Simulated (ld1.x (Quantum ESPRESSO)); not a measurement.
# Gold: generating and testing an ultrasoft potential

Do these settings give a usable potential? It is generated, then checked for transferability, scattering, ghosts and hardness.

The numbers are computed with ld1.x (Quantum ESPRESSO) 7.5 (LDA (PW92), scalar-relativistic, spin-unpolarised reference atom).

### 1 The atom and the settings

Typed settings, in words:

* element: gold (Au, Z = 79)
* type: ultrasoft
* frozen core: [Kr] 4d10 4f14
* valence charge: 19
* reference configuration: 5s2 5p6 5d10 6s1 6p0
* partial waves: 5s (bound): rcut 1.20, rcutus 1.25 bohr; 6s (bound): rcut 1.20, rcutus 1.25 bohr; 5p (bound): rcut 1.40, rcutus 1.50 bohr; 6p (bound, empty): rcut 1.40, rcutus 1.50 bohr; 5d (bound): rcut 1.95, rcutus 2.30 bohr; 5d channel at 0.15 Ry: rcut 1.95, rcutus 2.30 bohr
* local potential: all-electron potential smoothed inside 1.85 bohr (lloc = -1)
* core correction: a·sin(br)/r model core, default radius (core density twice the valence density)
* augmentation charge: built from norm-conserving waves at rcut, not smoothed further

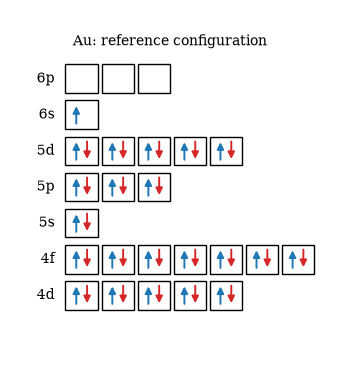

The outer shells as boxes. The arrows follow Hund's rule for the drawing; the calculation itself is spin-unpolarised.

### 2 Generating the potential

File Au.in:

```
 &input
   title='Au', zed=79., rel=1, dft='PW', iswitch=3,
   config='[Xe] 4f14 5d10 6s1 6p0',
   nld=3, rlderiv=2.50, eminld=-10.0, emaxld=5.0, deld=0.04
 /
 &inputp
   pseudotype=3, tm=.true., lloc=-1, rcloc=1.85,
   nlcc=.true.,
   file_pseudopw='Au.UPF', file_wfcaegen='ae.wfc', file_wfcncgen='nc.wfc', file_beta='beta', file_chi='chi', file_wfcusgen='us.wfc'
 /
6
5S  1  0   2.00   0.00  1.20  1.25  0.0
6S  2  0   1.00   0.00  1.20  1.25  0.0
5P  2  1   6.00   0.00  1.40  1.50  0.0
6P  3  1   0.00   0.00  1.40  1.50  0.0
5D  3  2  10.00   0.00  1.95  2.30  0.0
5D  3  2   0.00   0.15  1.95  2.30  0.0
 &test
   configts(1)='5s2 5p6 5d10 6s1 6p0'
 /
```

Command:

```bash
$ ld1.x < Au.in > Au.out
```

The output, Au.out (without the banner and most projector matrices):

```text
     Program LD1 v.7.5
     --------------------------- All-electron run ----------------------------

     Au
     scalar relativistic calculation

     atomic number is 79.00
     dft =PW   lsd =0 sic =0 latt =0  beta=0.20 tr2=1.0E-14
     Exchange-correlation= PW
                           (   1   4   0   0   0   0   0)
     mesh =1279 r(mesh) = 100.03820 a.u. xmin = -7.00 dx = 0.01250
     1 Ry =  13.60569312 eV, c = 137.03599908

     n l     nl                  e(Ry)          e(Ha)          e(eV)
     1 0     1S 1( 2.00)     -5933.0776     -2966.5388    -80723.6326
     2 0     2S 1( 2.00)     -1046.9154      -523.4577    -14244.0102
     2 1     2P 1( 6.00)      -905.3116      -452.6558    -12317.3925
     3 0     3S 1( 2.00)      -247.0738      -123.5369     -3361.6107
     3 1     3P 1( 6.00)      -206.0129      -103.0064     -2802.9481
     4 0     4S 1( 2.00)       -53.5786       -26.7893      -728.9746
     4 1     4P 1( 6.00)       -40.1122       -20.0561      -545.7540
     3 2     3D 1(10.00)      -162.1069       -81.0534     -2205.5763
     5 0     5S 1( 2.00)        -7.9950        -3.9975      -108.7775
     5 1     5P 1( 6.00)        -4.4144        -2.2072       -60.0606
     4 2     4D 1(10.00)       -23.9508       -11.9754      -325.8666
     4 3     4F 1(14.00)        -5.9962        -2.9981       -81.5821
     5 2     5D 1(10.00)        -0.5230        -0.2615        -7.1158
     6 0     6S 1( 1.00)        -0.4471        -0.2235        -6.0828
     6 1     6P 1( 0.00)        -0.0648        -0.0324        -0.8820

     final scf error:  8.4E-15 reached in  42 iterations

     Etot =  -38002.725966 Ry,  -19001.362983 Ha, -517053.427328 eV

     Ekin =   42520.844689 Ry,   21260.422345 Ha,  578525.564174 eV
     Encl =  -94590.573415 Ry,  -47295.286707 Ha,-1286970.314209 eV
     Eh   =   14770.611465 Ry,    7385.305733 Ha,  200964.406832 eV
     Exc  =    -703.608706 Ry,    -351.804353 Ha,   -9573.084126 eV

     normalization and overlap integrals

     s(1S/1S) =  1.000000  <r> =   0.0169  <r2> =    0.0004  r(max) =   0.0104
     s(2S/2S) =  1.000000  <r> =   0.0712  <r2> =    0.0060  r(max) =   0.0604
     s(2P/2P) =  1.000000  <r> =   0.0643  <r2> =    0.0050  r(max) =   0.0501
     s(3S/3S) =  1.000000  <r> =   0.1840  <r2> =    0.0387  r(max) =   0.1704
     s(3P/3P) =  1.000000  <r> =   0.1852  <r2> =    0.0398  r(max) =   0.1683
     s(4S/4S) =  1.000000  <r> =   0.4073  <r2> =    0.1872  r(max) =   0.3841
     s(4P/4P) =  1.000000  <r> =   0.4339  <r2> =    0.2140  r(max) =   0.4038
     s(3D/3D) =  1.000000  <r> =   0.1677  <r2> =    0.0329  r(max) =   0.1378
     s(5S/5S) =  1.000000  <r> =   0.9258  <r2> =    0.9621  r(max) =   0.8441
     s(5P/5P) =  1.000000  <r> =   1.0720  <r2> =    1.3018  r(max) =   0.9565
     s(4D/4D) =  1.000000  <r> =   0.4586  <r2> =    0.2431  r(max) =   0.4088
     s(4F/4F) =  1.000000  <r> =   0.4987  <r2> =    0.3016  r(max) =   0.3746
     s(5D/5D) =  1.000000  <r> =   1.6213  <r2> =    3.1909  r(max) =   1.2129
     s(6S/6S) =  1.000000  <r> =   2.8370  <r2> =    9.2741  r(max) =   2.3234
     s(6P/6P) =  1.000000  <r> =   4.7729  <r2> =   27.6395  r(max) =   3.5098

     ------------------------ End of All-electron run ------------------------

     --------------------- Generating US pseudopotential ---------------------

      Generating local potential from pseudized AE potential:
      Matching radius rcloc =   1.8500

      Local pseudo, rcloc= 1.832 Estimated cut-off energy=     7.59 Ry

      Computing core charge for nlcc:

       r > 0.74 : true rho core
       r < 0.74 : rho core = a sin(br)/r    a=  54.32  b=   3.64

      Integrated core pseudo-charge :  14.50

      Wfc   5S  rcut= 1.198  Using Troullier-Martins method
      Wfc-us  5S rcutus= 1.259  Estimated cut-off energy=    33.43 Ry

      Wfc   6S  rcut= 1.198  Using Troullier-Martins method
      Wfc-us  6S rcutus= 1.259  Estimated cut-off energy=    61.79 Ry

      Wfc   5P  rcut= 1.392  Using Troullier-Martins method
      Wfc-us  5P rcutus= 1.500  Estimated cut-off energy=    37.33 Ry

      Wfc   6P  rcut= 1.392  Using Troullier-Martins method
      Wfc-us  6P rcutus= 1.500  Estimated cut-off energy=    64.86 Ry

      Wfc   5D  rcut= 1.926  Using Troullier-Martins method
      Wfc-us  5D rcutus= 2.295  Estimated cut-off energy=    22.42 Ry

      Wfc   5D  rcut= 1.926  Using Troullier-Martins method
      Wfc-us  5D rcutus= 2.295  Estimated cut-off energy=    32.25 Ry

     ------------------- End of pseudopotential generation -------------------

     [... the all-electron block is printed once more ...]


     Computing logarithmic derivative in   2.48885
     Computing logarithmic derivative in   2.48885
     Computing the partial wave expansion
     R is outside the sphere for l=    0 j= 0.00
     R is outside the sphere for l=    0 j= 0.00
     R is outside the sphere for l=    1 j= 0.00
     R is outside the sphere for l=    1 j= 0.00
     R is outside the sphere for l=    2 j= 0.00
     R is outside the sphere for l=    2 j= 0.00

     ---------------------- Testing the pseudopotential ----------------------

     Au
     scalar relativistic calculation

     atomic number is 79.00   valence charge is 19.00
     dft =PW   lsd =0 sic =0 latt =0  beta=0.20 tr2=1.0E-14
     mesh =1279 r(mesh) = 100.03820 xmin = -7.00 dx = 0.01250

     n l     nl             e AE (Ry)        e PS (Ry)    De AE-PS (Ry)
     1 0     5S   1( 2.00)       -7.99500       -8.06001        0.06502  !
     2 1     5P   1( 6.00)       -4.41437       -4.47649        0.06211  !
     3 2     5D   1(10.00)       -0.52300       -0.57819        0.05518  !
     2 0     6S   1( 1.00)       -0.44708       -0.33514       -0.11194  !
     3 1     6P   1( 0.00)       -0.06483       -0.05565       -0.00918  !

     eps = 3.7E-15  iter = 18

     Etot =  -38002.725966 Ry,  -19001.362983 Ha, -517053.427328 eV
     Etotps =  -315.783943 Ry,    -157.891972 Ha,   -4296.459427 eV

     Ekin =      76.170249 Ry,      38.085125 Ha,    1036.349039 eV
     Encl =    -539.333115 Ry,    -269.666558 Ha,   -7338.000857 eV
     Ehrt =     231.593893 Ry,     115.796946 Ha,    3150.995436 eV
     Ecxc =     -72.799889 Ry,     -36.399945 Ha,    -990.492953 eV
     (Ecc =     -40.851499 Ry,     -20.425749 Ha,    -555.812958 eV)
     Epseu=     -11.415081 Ry,      -5.707541 Ha,    -155.310093 eV

     ---------------------- End of pseudopotential test ----------------------
```

Wall time 3.5 s (1 thread, shared host). (Generation and the later configuration tests together.)

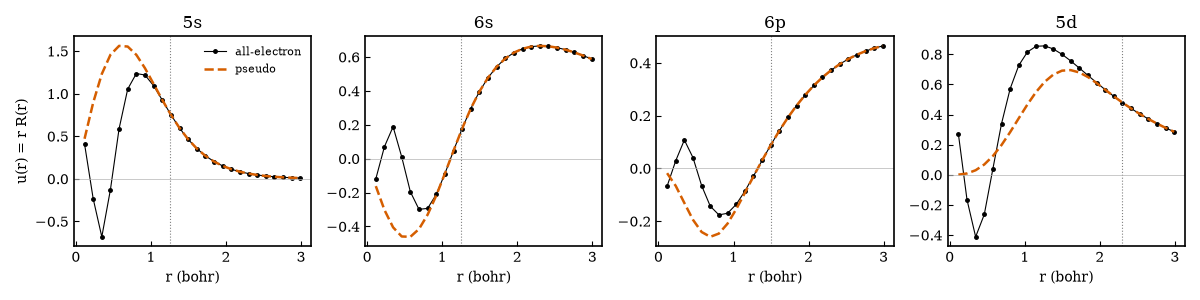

Bound waves of the atom and their pseudo partners (5s, 6s, 6p, 5d), with the matching radii dotted. The curves join 26 sampled radii, too few to resolve the innermost nodes.

[end of part 1 of 2]
